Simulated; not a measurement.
# Si2B: structure types compared, part 2 of 4

Which of 2 starting structures gives the lowest energy for Si2B? Each is relaxed alike.

DFT PBE, scalar-relativistic, plane waves, PAW.

### Step 4. Relaxing cell and atoms (candidate A)

Contents of input.yaml:

```yaml
crystal:
  lattice:
    - [4.4168127498, 0.0, 0.0]
    - [0.0, 5.2106954293, 0.0]
    - [0.0, 0.0, 3.2106908233]
  atoms:
    - { symbol: Si, position: [0.2182418651, 0.3651179162, 0.0] }
    - { symbol: Si, position: [0.7817581349, 0.6348820838, 0.0] }
    - { symbol: Si, position: [0.7182418651, 0.1348820838, 0.5] }
    - { symbol: Si, position: [0.2817581349, 0.8651179162, 0.5] }
    - { symbol: B, position: [0.0, 0.0, 0.0] }
    - { symbol: B, position: [0.5, 0.5, 0.5] }
basis:
  ecutwfc: 420
kpoints:
  mp_grid: { grid: [8, 8, 12] }
hamiltonian:
  xc: pbe
scf:
  occupations: { method: gaussian, width: 0.1 }
output:
  forces: true
  stress: true
  eigenvalues: true
relax:
  adjacent_minimum: "off"
  f_tol: 0.01
  max_steps: 80
  cell: { stress_tol: 0.05 }
```

Launch:

```bash
$ dft run input.yaml --threads 1 --pin off --max-ram 2560MiB --backend cpu --events-out ev --progress --plain --runs-dir out
```

Standard output:

```text
Warning: RAYON_NUM_THREADS=1 ignored (pool sized by the plan → 1); use --threads N
Engine: dft, aarch64-unknown-linux-gnu
Pseudopotentials: kind: paw
Pseudopotential: Si, paw, valence charge 4, recommended cutoff 420 eV (normal), Si.paw
Pseudopotential: B, paw, valence charge 3, recommended cutoff 420 eV (normal), B.paw
Functional definition: PBE
  parameter kappa = 0.804
  parameter beta = 0.06672455060314922
  exchange = pbe_x(kappa = kappa, mu = beta*pi^2/3)
  correlation = pbe_c(beta = beta)
Crystal: 6 atoms, lattice volume = 73.893 Å³
Basis set: ecut = 420 eV, 1453 PW (Γ), exchange–correlation on 60×72×48 points (8 copies of the dense FFT grid, shifted against one another)
Bands: 17, of which v1, the nominal top of the filled ones, is band 11 counted from 1 (10 counted from 0)
Symmetry: 8 space group operations
Space group: Pnnm (ITA 58), of the structure as read, at distance tolerance 4.2e-5 Å
k-points: 175 of 768
Non-local potential: Si, projectors of the file, l = 0: 2, l = 1: 2, l = 2: 2
Non-local potential: B, projectors of the file, l = 0: 2, l = 1: 2, l = 2: 1
PAW form: soft (Blöchl's): semilocal exchange-correlation on the pseudo side does not see the compensation charge
PAW one-centre angular grid: Si, 110 points (default); XC on 64 Gauss nodes
PAW one-centre angular grid: B, 110 points (default); XC on 64 Gauss nodes
Initial density: superposition of atomic densities (neutral atoms: chi_scale 0, normalization atom), corrected by the library's trained network
Initial wavefunctions: pseudopotential atomic-orbital guess
Functional: x = pbe(κ = 0.804, μ = 0.2195149727645171), c = pbe(β = 0.06672455060314922)
SCF iter   1: F=—  HF=-2852.559734 eV  |F-HF|=—  |Δ(HF+E_count)|=         —  Δρ=2.62e-3  dr2=4.41e-3  ethr=1.77e-3  ⟨swp⟩=6.0  Hψ=18130  notcnv=0  defer=6
preconditioner: auto → Kerker (q_TF=auto, 2.229 Å⁻¹)  [metal: Δε(μ)=0.037 eV  Ē_g=8.861 eV  σ=0.100 eV  W_gap=0.21  n_scr=10 (ndim 8)  ℏωp=20.3 eV  f_vac=0.000  D(μ)=1.64/eV (n_scr^D=10)]
SCF iter   2: F=—  HF=-2852.560075 eV  |F-HF|=—  |Δ(HF+E_count)|=   3.41e-4  Δρ=1.57e-3  dr2=1.64e-3  ethr=2.00e-5  ⟨swp⟩=1.9  Hψ=5139  notcnv=0  defer=7
SCF iter   3: F=—  HF=-2852.559924 eV  |F-HF|=—  |Δ(HF+E_count)|=   1.50e-4  Δρ=1.67e-4  dr2=2.38e-5  ethr=7.43e-6  ⟨swp⟩=2.6  Hψ=4722  notcnv=0  defer=7
SCF iter   4: F=—  HF=-2852.559935 eV  |F-HF|=—  |Δ(HF+E_count)|=   1.03e-5  Δρ=4.59e-5  dr2=1.95e-6  ethr=1.08e-7  ⟨swp⟩=2.1  Hψ=4703  notcnv=0  defer=7
SCF iter   5: F=—  HF=-2852.559935 eV  |F-HF|=—  |Δ(HF+E_count)|=   1.36e-7  Δρ=1.31e-5  dr2=1.30e-7  ethr=8.86e-9  ⟨swp⟩=2.1  Hψ=4650  notcnv=0  defer=7
SCF iter   6: F=-2852.559935 eV  HF=-2852.559935 eV  |F-HF|=3.80e-9  |Δ(HF+E_count)|=   3.09e-8  Δρ=3.28e-6  dr2=8.31e-9  ethr=4.55e-10  ⟨swp⟩=7.5  Hψ=13961  notcnv=0
SCF 1 converged in 6 iterations: F = -2852.559935 eV  dr2 = 8.31e-9
relax step   1: F+E_penalty+E_count = -2852.55993493 eV  Δ(F+E_penalty+E_count) = +0.000e0 eV  max|allowed force component| = 5.715e-2 eV/Å  Δτ_max = 0.0000 Å  P = +0.347 GPa  Ω = 73.893 Å³  (6 SCF iters, dr2 threshold 1.00e-7 eV, accepted)
Crystal: 6 atoms, lattice volume = 74.057 Å³
Basis set: ecut = 420 eV, 1469 PW (Γ), exchange–correlation on 60×72×48 points (8 copies of the dense FFT grid, shifted against one another)
Initial density: handed on by an earlier stage of this run
Initial wavefunctions: those handed on with the density
iter 1 solved again at ethr=2.16e-6 eV; its pass at ethr=3.10e-3 eV (dr2=4.76e-4 eV) is discarded
SCF iter   1: F=—  HF=-2852.561590 eV  |F-HF|=—  |Δ(HF+E_count)|=         —  Δρ=6.97e-4  dr2=5.29e-4  ethr=2.16e-6  ⟨swp⟩=2.5  Hψ=18243  notcnv=0
preconditioner: auto → Kerker (q_TF=auto, 2.229 Å⁻¹)  [metal: Δε(μ)=0.025 eV  Ē_g=8.851 eV  σ=0.100 eV  W_gap=0.14  n_scr=10 (ndim 8)  ℏωp=20.2 eV  f_vac=0.000  D(μ)=1.58/eV (n_scr^D=10)]
SCF iter   2: F=—  HF=-2852.561483 eV  |F-HF|=—  |Δ(HF+E_count)|=   1.07e-4  Δρ=3.46e-4  dr2=1.21e-4  ethr=2.16e-6  ⟨swp⟩=2.1  Hψ=4516  notcnv=0
SCF iter   3: F=—  HF=-2852.561450 eV  |F-HF|=—  |Δ(HF+E_count)|=   3.31e-5  Δρ=5.24e-5  dr2=2.02e-6  ethr=5.51e-7  ⟨swp⟩=2.8  Hψ=4942  notcnv=0
SCF iter   4: F=-2852.561450 eV  HF=-2852.561450 eV  |F-HF|=2.04e-9  |Δ(HF+E_count)|=   3.51e-7  Δρ=6.88e-6  dr2=3.27e-8  ethr=2.73e-9  ⟨swp⟩=5.9  Hψ=15002  notcnv=0
SCF 2 converged in 4 iterations: F = -2852.561450 eV  dr2 = 3.27e-8
relax step   2: F+E_penalty+E_count = -2852.56144986 eV  Δ(F+E_penalty+E_count) = -1.515e-3 eV  max|allowed force component| = 5.516e-2 eV/Å  Δτ_max = 0.0012 Å  P = +0.149 GPa  Ω = 74.057 Å³  energy of the carried Pulay correction = -8.171e-5 eV  (4 SCF iters, dr2 threshold 6.00e-7 eV, accepted)
Crystal: 6 atoms, lattice volume = 74.120 Å³
iter 1 solved again at ethr=2.05e-7 eV; its pass at ethr=3.10e-3 eV (dr2=4.50e-5 eV) is discarded
SCF iter   1: F=—  HF=-2852.562123 eV  |F-HF|=—  |Δ(HF+E_count)|=         —  Δρ=2.47e-4  dr2=4.59e-5  ethr=2.05e-7  ⟨swp⟩=2.4  Hψ=18483  notcnv=0
preconditioner: auto → Kerker (q_TF=auto, 2.228 Å⁻¹)  [metal: Δε(μ)=0.033 eV  Ē_g=8.845 eV  σ=0.100 eV  W_gap=0.18  n_scr=10 (ndim 8)  ℏωp=20.2 eV  f_vac=0.000  D(μ)=1.57/eV (n_scr^D=10)]
SCF iter   2: F=—  HF=-2852.562134 eV  |F-HF|=—  |Δ(HF+E_count)|=   1.11e-5  Δρ=1.31e-4  dr2=1.07e-5  ethr=2.05e-7  ⟨swp⟩=2.1  Hψ=4497  notcnv=0
SCF iter   3: F=—  HF=-2852.562132 eV  |F-HF|=—  |Δ(HF+E_count)|=   1.51e-6  Δρ=2.28e-5  dr2=2.65e-7  ethr=4.89e-8  ⟨swp⟩=2.4  Hψ=4877  notcnv=0
SCF iter   4: F=-2852.562132 eV  HF=-2852.562132 eV  |F-HF|=8.14e-11  |Δ(HF+E_count)|=   4.58e-9  Δρ=2.32e-6  dr2=4.14e-9  ethr=8.64e-10  ⟨swp⟩=4.7  Hψ=11336  notcnv=0
SCF 3 converged in 4 iterations: F = -2852.562132 eV  dr2 = 4.14e-9
relax step   3: F+E_penalty+E_count = -2852.56213223 eV  Δ(F+E_penalty+E_count) = -6.824e-4 eV  max|allowed force component| = 2.890e-2 eV/Å  Δτ_max = 0.0035 Å  P = +0.014 GPa  Ω = 74.120 Å³  energy of the carried Pulay correction = -1.128e-4 eV  (4 SCF iters, dr2 threshold 1.90e-7 eV, accepted)
Crystal: 6 atoms, lattice volume = 74.119 Å³
iter 1 solved again at ethr=3.91e-7 eV; its pass at ethr=3.10e-3 eV (dr2=8.60e-5 eV) is discarded
SCF iter   1: F=—  HF=-2852.562626 eV  |F-HF|=—  |Δ(HF+E_count)|=         —  Δρ=4.56e-4  dr2=9.99e-5  ethr=3.91e-7  ⟨swp⟩=2.4  Hψ=18502  notcnv=0
preconditioner: auto → Kerker (q_TF=auto, 2.228 Å⁻¹)  [metal: Δε(μ)=0.021 eV  Ē_g=8.845 eV  σ=0.100 eV  W_gap=0.12  n_scr=10 (ndim 8)  ℏωp=20.2 eV  f_vac=0.000  D(μ)=1.54/eV (n_scr^D=8)]
SCF iter   2: F=—  HF=-2852.562633 eV  |F-HF|=—  |Δ(HF+E_count)|=   7.18e-6  Δρ=2.63e-4  dr2=3.20e-5  ethr=3.91e-7  ⟨swp⟩=1.0  Hψ=2975  notcnv=0
SCF iter   3: F=—  HF=-2852.562623 eV  |F-HF|=—  |Δ(HF+E_count)|=   1.01e-5  Δρ=1.81e-5  dr2=1.82e-7  ethr=1.45e-7  ⟨swp⟩=2.0  Hψ=4530  notcnv=0
SCF iter   4: F=-2852.562623 eV  HF=-2852.562623 eV  |F-HF|=9.75e-10  |Δ(HF+E_count)|=   2.14e-8  Δρ=4.79e-6  dr2=1.23e-8  ethr=3.15e-10  ⟨swp⟩=5.1  Hψ=13522  notcnv=0
SCF 4 converged in 4 iterations: F = -2852.562623 eV  dr2 = 1.23e-8
relax step   4: F+E_penalty+E_count = -2852.56262278 eV  Δ(F+E_penalty+E_count) = -4.905e-4 eV  max|allowed force component| = 1.116e-2 eV/Å  Δτ_max = 0.0047 Å  P = -0.025 GPa  Ω = 74.119 Å³  energy of the carried Pulay correction = -1.127e-4 eV  (4 SCF iters, dr2 threshold 6.94e-8 eV, accepted)
Crystal: 6 atoms, lattice volume = 74.098 Å³
iter 1 solved again at ethr=2.58e-7 eV; its pass at ethr=3.10e-3 eV (dr2=5.69e-5 eV) is discarded
SCF iter   1: F=—  HF=-2852.562728 eV  |F-HF|=—  |Δ(HF+E_count)|=         —  Δρ=3.64e-4  dr2=6.97e-5  ethr=2.58e-7  ⟨swp⟩=2.4  Hψ=18318  notcnv=0
preconditioner: auto → Kerker (q_TF=auto, 2.228 Å⁻¹)  [metal: Δε(μ)=0.047 eV  Ē_g=8.847 eV  σ=0.100 eV  W_gap=0.26  n_scr=10 (ndim 8)  ℏωp=20.2 eV  f_vac=0.000  D(μ)=1.53/eV (n_scr^D=8)]
SCF iter   2: F=—  HF=-2852.562731 eV  |F-HF|=—  |Δ(HF+E_count)|=   2.76e-6  Δρ=2.08e-4  dr2=2.25e-5  ethr=2.58e-7  ⟨swp⟩=1.0  Hψ=2975  notcnv=0
SCF iter   3: F=-2852.562725 eV  HF=-2852.562725 eV  |F-HF|=5.45e-9  |Δ(HF+E_count)|=   6.29e-6  Δρ=1.29e-5  dr2=8.32e-8  ethr=4.26e-10  ⟨swp⟩=4.0  Hψ=15127  notcnv=0
SCF 5 converged in 3 iterations: F = -2852.562725 eV  dr2 = 8.32e-8
relax step   5: F+E_penalty+E_count = -2852.56272470 eV  Δ(F+E_penalty+E_count) = -1.019e-4 eV  max|allowed force component| = 5.047e-3 eV/Å  Δτ_max = 0.0023 Å  P = -0.011 GPa  Ω = 74.098 Å³  energy of the carried Pulay correction = -1.020e-4 eV  (3 SCF iters, dr2 threshold 9.36e-8 eV, accepted)
Initial wavefunctions: pseudopotential atomic-orbital guess (no wavefunctions were taken with the density)
iter 1 solved again at ethr=4.89e-8 eV; its pass at ethr=3.10e-3 eV (dr2=1.08e-5 eV) is discarded
SCF iter   1: F=—  HF=-2852.562816 eV  |F-HF|=—  |Δ(HF+E_count)|=         —  Δρ=1.74e-5  dr2=1.00e-7  ethr=4.89e-8  ⟨swp⟩=3.0  Hψ=26244  notcnv=0
SCF iter   2: F=—  HF=-2852.562832 eV  |F-HF|=—  |Δ(HF+E_count)|=   1.63e-5  Δρ=9.63e-6  dr2=3.23e-8  ethr=4.55e-10  ⟨swp⟩=2.0  Hψ=4906  notcnv=0
SCF iter   3: F=—  HF=-2852.562832 eV  |F-HF|=—  |Δ(HF+E_count)|=   2.71e-8  Δρ=1.56e-6  dr2=1.31e-9  ethr=1.47e-10  ⟨swp⟩=2.0  Hψ=4882  notcnv=0
SCF iter   4: F=—  HF=-2852.562832 eV  |F-HF|=—  |Δ(HF+E_count)|=  1.91e-11  Δρ=6.09e-7  dr2=1.51e-10  ethr=5.93e-12  ⟨swp⟩=1.0  Hψ=2997  notcnv=0
SCF iter   5: F=-2852.562832 eV  HF=-2852.562832 eV  |F-HF|=2.73e-12  |Δ(HF+E_count)|=  7.59e-11  Δρ=1.41e-7  dr2=8.48e-12  ethr=1.00e-12  ⟨swp⟩=4.5  Hψ=10852  notcnv=0
SCF 6 converged in 5 iterations: F = -2852.562832 eV  dr2 = 8.48e-12
relax step   6: F+E_penalty+E_count = -2852.56283249 eV  Δ(F+E_penalty+E_count) = -1.078e-4 eV  max|allowed force component| = 5.014e-3 eV/Å  Δτ_max = 0.0000 Å  P = -0.009 GPa  Ω = 74.098 Å³  stress off target by 4.47e-2 GPa  SCF on the basis re-selected at this cell (its energy is not comparable with the rows above)  (5 SCF iters)
basis re-selected at this cell: Δ(F+E_penalty+E_count) = -1.078e-4 eV, ΔP = +0.002 GPa vs the last step (what re-selecting the basis moved, of the pressure what is left beyond the Pulay correction that the steps carried, after the strain that the cell walked since its last selection, with what the two solves' SCF thresholds leave and, on support functions, any second-order correction that the steps lacked; it is no measure of the basis error at this ecutwfc). This SCF's stress stands 4.47e-2 GPa from its target on what of the cell is left free (relax.cell.stress_tol is 5.00e-2 GPa) and its largest allowed force component is 5.01e-3 eV/Å (relax.f_tol is 1.00e-2 eV/Å): within both
SCF converged after 5 iterations
Free energy (F): -2852.562832 eV
Harris-Foulkes:  -2852.562832 eV  (|F-HF|=2.73e-12)
Internal energy: -2852.555178 eV  (E = F + TS)
E sigma→0 (E₀):  -2852.559005 eV
Entropy (-TS):   -0.007655 eV (-1.276 meV/atom)
Fermi energy:    10.259055 eV
--- Per-component energies (eV) ---
  E_band       = 92.207871
  E_kinetic    = 262.158508
  E_local      = -56.007404  (includes V_loc(G=0)·N_el)
  E_nonlocal   = 124.665068
  E_hartree    = 21.216558
  E_xc         = -287.982614
  E_vxc        = -267.318090  (∫ρ·V_xc dr)
  E_paw        = -2206.636748  (= ΣΔE_a)
  E_vpaw       = -13.723351  (= ΣTr[D̂ρ^β])
  E_aug_tail   = 0.000021  (compensation charges beyond the density's cutoff)
  E_ewald      = -709.968566
  E_smearing   = -0.007655  (= −TS)
  E_closure    = 0.000000  (closes the sum)
  Σ components = -2852.562832   (vs F -2852.562832, Δ=0.00e0)
--- Forces (eV/Å), atoms counted from 1 ---
  atom   1  Si    -0.00501413     0.00474698     0.00000000
  atom   2  Si     0.00501413    -0.00474698     0.00000000
  atom   3  Si    -0.00501413    -0.00474698     0.00000000
  atom   4  Si     0.00501413     0.00474698     0.00000000
  atom   5  B     -0.00000000     0.00000000     0.00000000
  atom   6  B      0.00000000     0.00000000     0.00000000
  max |Σ_I F_I| component: 1.58e-30 eV/Å
--- Stress (GPa, compression-positive) ---
       -0.044730       0.000000       0.000000
        0.000000       0.035541       0.000000
        0.000000       0.000000      -0.018685
  P = ⅓ Tr σ = -0.0093 GPa (-0.093 kbar)
--- Band table (eV; the first three rows and the last of 175) ---
  k-point 0: bands = ["-4.4238", "-0.0215", "0.8260", "2.5453", "3.1601", "6.4789", "6.5296", "6.9986", "7.3875", "8.5430", "9.5276", "11.4237", "13.5252", "13.7200", "14.4302", "14.8947", "15.8582"]
  k-point 1: bands = ["-4.3332", "0.0606", "0.9153", "2.6346", "3.1855", "6.1762", "6.5522", "6.5575", "7.4244", "8.8910", "8.9376", "12.1659", "12.5075", "13.7406", "13.9303", "14.8700", "15.3155"]
  k-point 2: bands = ["-4.0621", "0.3066", "1.1819", "2.9004", "3.1138", "4.9886", "6.5959", "6.7603", "7.4507", "7.7957", "9.3259", "11.0898", "12.1154", "13.2421", "13.7445", "14.7790", "15.5836"]
  k-point 174: bands = ["0.8358", "0.8358", "1.5785", "1.5785", "1.5917", "1.5917", "3.5434", "3.5434", "8.9357", "8.9357", "11.8287", "11.8287", "11.8906", "11.8906", "13.5441", "13.5441", "15.3417"]
--- Relaxed structure (5 steps of the walk, 5 accepted, 1 SCFs on fresh bases) ---
  F+E_penalty+E_count = -2852.56283249 eV   max|allowed force component| = 5.014e-3 eV/Å   (the final SCF, on the basis selected at the relaxed cell)
  cell:  # Å, volume = 74.0979 Å³
    - [4.400655721473856, 0.0, 0.0]
    - [0.0, 5.213595586767584, 0.0]
    - [0.0, 0.0, 3.2296173498074547]
  atoms:
    - { symbol: Si, position: [0.21701896769968346, 0.36344276227968203, 0.0] }
    - { symbol: Si, position: [0.7829810323003168, 0.6365572377203181, 0.0] }
    - { symbol: Si, position: [0.7170189676996835, 0.13655723772031805, 0.5] }
    - { symbol: Si, position: [0.2829810323003166, 0.8634427622796819, 0.5] }
    - { symbol: B, position: [-8.182387269602941e-21, 6.935748386475642e-21, 0.0] }
    - { symbol: B, position: [0.5000000000000001, 0.5, 0.5] }
```

Wall time 78 s (1 thread of Arm Neoverse V1, shared host); peak memory 0.47 GiB.

Step by step:

```
step  energy from step 1 (eV/cell)  largest force component (eV/Å)  pressure (GPa)  volume (Å³)
   1                        0.0000                          0.0571            0.35        73.89
   2                       -0.0015                          0.0552            0.15        74.06
   3                       -0.0022                          0.0289            0.01        74.12
   4                       -0.0027                          0.0112           -0.03        74.12
   5                       -0.0028                          0.0050           -0.01        74.10
   6                       -0.0029                          0.0050           -0.01        74.10
```

Step 1 is the start. Step 6 repeats the geometry before it on a plane-wave basis chosen anew for that cell, so its energy need not be comparable with the rows above.

|  | before | after | change |
| --- | --- | --- | --- |
| a (Å) | 4.417 | 4.401 | -0.4 % |
| b (Å) | 5.211 | 5.214 | +0.1 % |
| c (Å) | 3.211 | 3.230 | +0.6 % |
| volume (Å³/atom) | 12.32 | 12.35 | +0.3 % |
| shortest distance (Å) | 2.133 | 2.122 | -0.5 % |
| space group (0.01 Å) | Pnnm | Pnnm | same |

The run keeps the 8 symmetry operations of the start, so it could not have lowered the symmetry.

### Step 5. Changed: ecutrho_ratio 12

Contents of input.yaml:

```yaml
crystal:
  lattice:
    - [4.4006557215, 0.0, 0.0]
    - [0.0, 5.2135955868, 0.0]
    - [0.0, 0.0, 3.2296173498]
  atoms:
    - { symbol: Si, position: [0.2170189677, 0.3634427623, 0.0] }
    - { symbol: Si, position: [0.7829810323, 0.6365572377, 0.0] }
    - { symbol: Si, position: [0.7170189677, 0.1365572377, 0.5] }
    - { symbol: Si, position: [0.2829810323, 0.8634427623, 0.5] }
    - { symbol: B, position: [0.0, 0.0, 0.0] }
    - { symbol: B, position: [0.5, 0.5, 0.5] }
basis:
  ecutwfc: 420
  ecutrho_ratio: 12
kpoints:
  mp_grid: { grid: [8, 8, 12] }
hamiltonian:
  xc: pbe
scf:
  occupations: { method: gaussian, width: 0.1 }
output:
  forces: true
  eigenvalues: true
  stress: true
```

Launch:

```bash
$ dft run input.yaml --threads 1 --pin off --max-ram 2560MiB --backend cpu --events-out ev --progress --plain --runs-dir out
```

Standard output, cut to the lines that bear on the results:

```text
Warning: RAYON_NUM_THREADS=1 ignored (pool sized by the plan → 1); use --threads N
[...]
[... 4 set-up lines as earlier in the session ...]
[...]
Crystal: 6 atoms, lattice volume = 74.098 Å³
[...]
  atom   6  B      0.00000000     0.00000000     0.00000000
[...]
--- Stress (GPa, compression-positive) ---
       -0.044710       0.000000      -0.000000
        0.000000       0.035429      -0.000000
       -0.000000      -0.000000      -0.018939
  P = ⅓ Tr σ = -0.0094 GPa (-0.094 kbar)
--- Band table (eV; the first three rows and the last of 175) ---
  k-point 0: bands = ["-4.4238", "-0.0215", "0.8260", "2.5453", "3.1601", "6.4788", "6.5296", "6.9986", "7.3874", "8.5430", "9.5275", "11.4237", "13.5252", "13.7200", "14.4302", "14.8947", "15.8582"]
[...]
```

Wall time 14 s (1 thread of Arm Neoverse V1, shared host); peak memory 0.56 GiB.

```tsv
run	ending	energy change	pressure (GPa)	gap (eV)	force (eV/Å)	cycles	time
step 4	converged	0	0.0	0.00	0.01	-	78 s
variant	converged	0.0 meV/atom	0.0	0.00	0.01	6	14 s
```

Changing the numerical grids hardly moves the energy: 0.0 meV/atom.

### Step 6. Candidate B: marcasite type (Pnnm, No. 58)

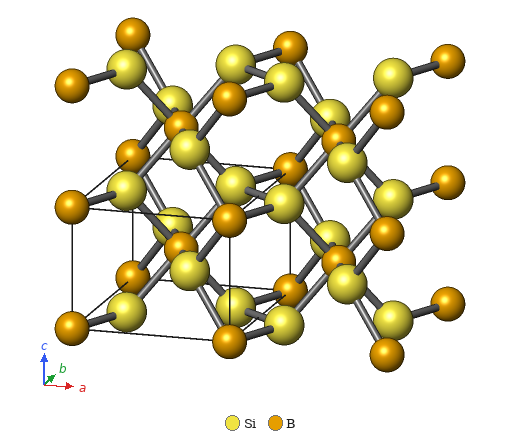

The start of candidate B, seen slightly off an axis (silicon yellow, boron amber); 2×1×2 cells, with atoms on the faces drawn twice.

```xyz
6
Lattice="4.1444 0.0000 0.0000 0.0000 5.0582 0.0000 0.0000 0.0000 3.1577" Properties=species:S:1:pos:R:3 pbc="T T T"
Si    0.8305    1.9156    0.0000
Si    3.3139    3.1427    0.0000
Si    2.9028    0.6136    1.5788
Si    1.2417    4.4447    1.5788
B     0.0000    0.0000    0.0000
B     2.0722    2.5291    1.5788
```

### Step 7. Quick check of gap, pressure and forces (candidate B)

Contents of input.yaml:

```yaml
crystal:
  lattice:
    - [4.144433255, 0.0, 0.0]
    - [0.0, 5.0582488041, 0.0]
    - [0.0, 0.0, 3.1576989548]
  atoms:
    - { symbol: Si, position: [0.2004, 0.3787, 0.0] }
    - { symbol: Si, position: [0.7996, 0.6213, 0.0] }
    - { symbol: Si, position: [0.7004, 0.1213, 0.5] }
    - { symbol: Si, position: [0.2996, 0.8787, 0.5] }
    - { symbol: B, position: [0.0, 0.0, 0.0] }
    - { symbol: B, position: [0.5, 0.5, 0.5] }
basis:
  ecutwfc: 420
kpoints:
  mp_grid: { grid: [4, 4, 6] }
hamiltonian:
  xc: pbe
scf:
  occupations: { method: gaussian, width: 0.1 }
  lower_state_search: "off"
output:
  forces: true
  stress: true
  eigenvalues: true
```

Launch:

```bash
$ dft run input.yaml --threads 1 --pin off --max-ram 2560MiB --backend cpu --events-out ev --progress --plain --runs-dir out
```

Standard output, cut to the lines that bear on the results:

```text
[...]
SCF converged after 6 iterations
Free energy (F): -2851.227926 eV
[...]
E sigma→0 (E₀):  -2851.223417 eV
Entropy (-TS):   -0.009018 eV (-1.503 meV/atom)
Fermi energy:    12.031611 eV
[...]
--- Forces (eV/Å), atoms counted from 1 ---
  atom   1  Si     3.29524505    -2.67771121    -0.00000000
  atom   2  Si    -3.29524505     2.67771121     0.00000000
  atom   3  Si     3.29524505     2.67771121    -0.00000000
[...]
--- Stress (GPa, compression-positive) ---
       41.914608       0.000000      -0.000000
        0.000000      21.645850      -0.000000
       -0.000000      -0.000000       9.238012
  P = ⅓ Tr σ = 24.2662 GPa (242.662 kbar)
--- Band table (eV; the first three rows and the last of 36) ---
  k-point 0: bands = ["-3.9015", "0.8931", "1.8456", "3.8195", "4.0725", "8.0261", "8.0619", "8.1433", "8.1459", "10.7040", "10.8424", "12.5236", "15.2041", "15.5391", "16.3279", "16.6917", "17.0859"]
[...]
```

Wall time 3 s (1 thread of Arm Neoverse V1, shared host); peak memory 0.31 GiB.

Read-out: pressure 24.3 GPa, largest force 4.25 eV/Å, gap on this mesh none (metal). With stress or forces this large, a rough relaxation on a coarse mesh goes ahead of the careful one.

(Part 2 of 4 ends here.)
